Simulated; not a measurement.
**C5H12O (1-pentanol): CAM-B3LYP/6-31G(d) (spherical functions)**

Aim: the energy change on altering one bond length of C5H12O (1-pentanol) at CAM-B3LYP/6-31G* (spherical functions), from 2 runs. 

Program for the calculation: unnamed code.

42 further runs of the same task are left out: 42 set aside as unsound or not needed. Runs told in other sessions of the task aren't counted.

### Step 1. The molecule

C5H12O has 18 atoms, charge 0, and is taken as a singlet. As SMILES, `CCCCCO`. The coordinates come from a PBE0-D4/def2-TZVP relaxation. This is one conformer, not always the lowest.

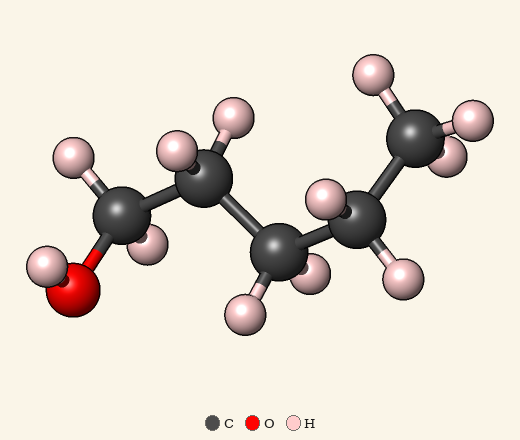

The structure, seen from a chosen angle (carbon dark grey, oxygen red, hydrogen pink).

### Step 2. A single-point energy at CAM-B3LYP/6-31G(d) (spherical functions)

File run.yaml:

```yaml
basis:
  gaussian: {orbitals: 6-31G_st_-spherical.json}
crystal:
  periodic: [false, false, false]
  atoms:
    - {symbol: C, position_ang: [0.257070, -1.665810, 1.719650]}
    - {symbol: C, position_ang: [0.588090, -0.190830, 1.557800]}
    - {symbol: C, position_ang: [-0.228170, 0.516080, 0.484160]}
    - {symbol: C, position_ang: [0.009850, -0.004720, -0.924300]}
    - {symbol: C, position_ang: [-0.700970, 0.806760, -1.991060]}
    - {symbol: O, position_ang: [-0.283520, 2.156820, -2.040060]}
    - {symbol: H, position_ang: [0.823830, -2.111450, 2.540380]}
    - {symbol: H, position_ang: [-0.806160, -1.806530, 1.936360]}
    - {symbol: H, position_ang: [0.487770, -2.236820, 0.817100]}
    - {symbol: H, position_ang: [0.428760, 0.319330, 2.513390]}
    - {symbol: H, position_ang: [1.655030, -0.078060, 1.330270]}
    - {symbol: H, position_ang: [-0.003510, 1.586420, 0.501470]}
    - {symbol: H, position_ang: [-1.295920, 0.425180, 0.721560]}
    - {symbol: H, position_ang: [1.088230, -0.010360, -1.138480]}
    - {symbol: H, position_ang: [-0.320600, -1.045420, -1.013480]}
    - {symbol: H, position_ang: [-0.576870, 0.326450, -2.971460]}
    - {symbol: H, position_ang: [-1.773970, 0.840750, -1.781320]}
    - {symbol: H, position_ang: [0.651100, 2.172200, -2.262000]}
hamiltonian: {xc: {name: CAM-B3LYP}}
accuracy: high
output: {orbitals: {seedname: orbitals}}
```

The basis set 6-31G* is read from a file made from the Basis Set Exchange's data (not shown).

Started as:

```sh
$ dft run run.yaml --threads 1 --pin off --max-ram 3480MiB --events-out events.jsonl --progress --plain --runs-dir runs
```

Output:

```text
Warning: RAYON_NUM_THREADS=1 ignored (pool sized by the plan → 1); use --threads N
Functional definition: CAM-B3LYP
  name "CAM-B3LYP"
  parameter alpha = 0.19
  parameter beta = 0.46
  parameter omega = 0.33/bohr
  parameter ac = 0.81
  exchange = (1 - alpha - beta)*b88_x + beta*b88_x_sr(omega) + alpha*exact_x + beta*exact_x_lr(omega)
  correlation = (1 - ac)*vwn5_c + ac*lyp_c
2820 factors; integrals over basis functions are off by at most 8.7e-9 eV
528 factors; integrals over basis functions are off by at most 2.4e-9 eV
mean field evaluation 1: about -7416.8337 eV, gradient 5.5e1 eV
mean field evaluation 2: about -7417.7700 eV, gradient 5.3e1 eV
mean field evaluation 4: about -7423.3287 eV, gradient 2.1e0 eV
mean field evaluation 8: about -7423.6850 eV, gradient 1.3e-1 eV
mean field evaluation 16: about -7423.6851 eV, gradient 4.5e-5 eV
mean field -7423.68510462 eV, -272.8153956403 hartree, gradient 2.3e-8 eV, S^2 0.000000; 0 other end points of the search recorded, 0 dependent functions left out
reference -7423.68512517 eV, -272.8153963954 hartree; 25, 25 occupied and 83, 83 virtual orbitals, 2820 factors
Total energy: -7423.68512517 eV, -272.8153963954 hartree
```

It took 15 s on 1 thread of Arm Neoverse V2, shared host; peak memory 0.53 GiB.

### Step 3. The distorted shape at the same level

File input.yaml:

```yaml
crystal:
  periodic: [false, false, false]
  atoms:
    - {symbol: C, position_ang: [0.790954, -1.620359, 1.600948]}
    - {symbol: C, position_ang: [1.121974, -0.145379, 1.439098]}
    - {symbol: C, position_ang: [0.305714, 0.561531, 0.365458]}
    - {symbol: C, position_ang: [0.543734, 0.040731, -1.043002]}
    - {symbol: C, position_ang: [-0.167086, 0.852211, -2.109762]}
    - {symbol: O, position_ang: [0.250364, 2.202271, -2.158762]}
    - {symbol: H, position_ang: [1.357714, -2.065999, 2.421678]}
    - {symbol: H, position_ang: [-0.272276, -1.761079, 1.817658]}
    - {symbol: H, position_ang: [1.021654, -2.191369, 0.698398]}
    - {symbol: H, position_ang: [0.962644, 0.364781, 2.394688]}
    - {symbol: H, position_ang: [2.188914, -0.032609, 1.211568]}
    - {symbol: H, position_ang: [0.530374, 1.631871, 0.382768]}
    - {symbol: H, position_ang: [-1.295920, 0.425180, 0.721560]}
    - {symbol: H, position_ang: [1.622114, 0.035091, -1.257182]}
    - {symbol: H, position_ang: [0.213284, -0.999969, -1.132182]}
    - {symbol: H, position_ang: [-0.042986, 0.371901, -3.090162]}
    - {symbol: H, position_ang: [-1.240086, 0.886201, -1.900022]}
    - {symbol: H, position_ang: [1.184984, 2.217651, -2.380702]}
basis:
  gaussian:
    orbitals: 6-31G_st_-spherical.json
output:
  orbitals: {seedname: orbitals}
hamiltonian:
  xc: {name: CAM-B3LYP}
accuracy: high
```

The basis set 6-31G* is read from a file made from the Basis Set Exchange's data (not shown).

Started as:

```sh
$ dft run input.yaml --threads 1 --pin off --max-ram 3480MiB --events-out events.jsonl --progress --plain --runs-dir runs
```

Output:

```text
Warning: RAYON_NUM_THREADS=1 ignored (pool sized by the plan → 1); use --threads N
Functional definition: CAM-B3LYP
  name "CAM-B3LYP"
  parameter alpha = 0.19
  parameter beta = 0.46
  parameter omega = 0.33/bohr
  parameter ac = 0.81
  exchange = (1 - alpha - beta)*b88_x + beta*b88_x_sr(omega) + alpha*exact_x + beta*exact_x_lr(omega)
  correlation = (1 - ac)*vwn5_c + ac*lyp_c
2824 factors; integrals over basis functions are off by at most 8.5e-9 eV
536 factors; integrals over basis functions are off by at most 2.2e-9 eV
mean field evaluation 1: about -7414.7793 eV, gradient 5.4e1 eV
mean field evaluation 2: about -7415.1793 eV, gradient 5.4e1 eV
mean field evaluation 4: about -7421.3700 eV, gradient 2.1e0 eV
mean field evaluation 8: about -7421.7140 eV, gradient 2.1e-1 eV
mean field evaluation 16: about -7421.7142 eV, gradient 5.9e-5 eV
mean field -7421.71416196 eV, -272.7429648334 hartree, gradient 3.6e-8 eV, S^2 0.000000; 0 other end points of the search recorded, 0 dependent functions left out
reference -7421.71418295 eV, -272.7429656049 hartree; 25, 25 occupied and 83, 83 virtual orbitals, 2824 factors
Total energy: -7421.71418295 eV, -272.7429656049 hartree
```

It took 15 s on 1 thread of Arm Neoverse V2, shared host; peak memory 0.53 GiB.

### Step 4. Summary of results

At CAM-B3LYP/6-31G* (spherical functions):

| quantity | value |
| --- | --- |
| first shape: total energy | -272.81540 Eh |
| first shape: HOMO energy | -8.85 eV |
| first shape: LUMO energy | 3.45 eV |
| first shape: HOMO–LUMO gap | 12.31 eV |
| distorted shape: total energy | -272.74297 Eh |
| distorted shape: HOMO energy | -8.92 eV |
| distorted shape: LUMO energy | 1.81 eV |
| distorted shape: HOMO–LUMO gap | 10.72 eV |
| energy change with the C3–H13 bond stretched from 1.098 to 1.646 Å | 1.971 eV |

What this shows: With the C3–H13 bond stretched from 1.098 to 1.646 Å the energy rises by 1.97 eV (190 kJ/mol). The first shape isn't relaxed at this level, so the change isn't measured from a minimum.
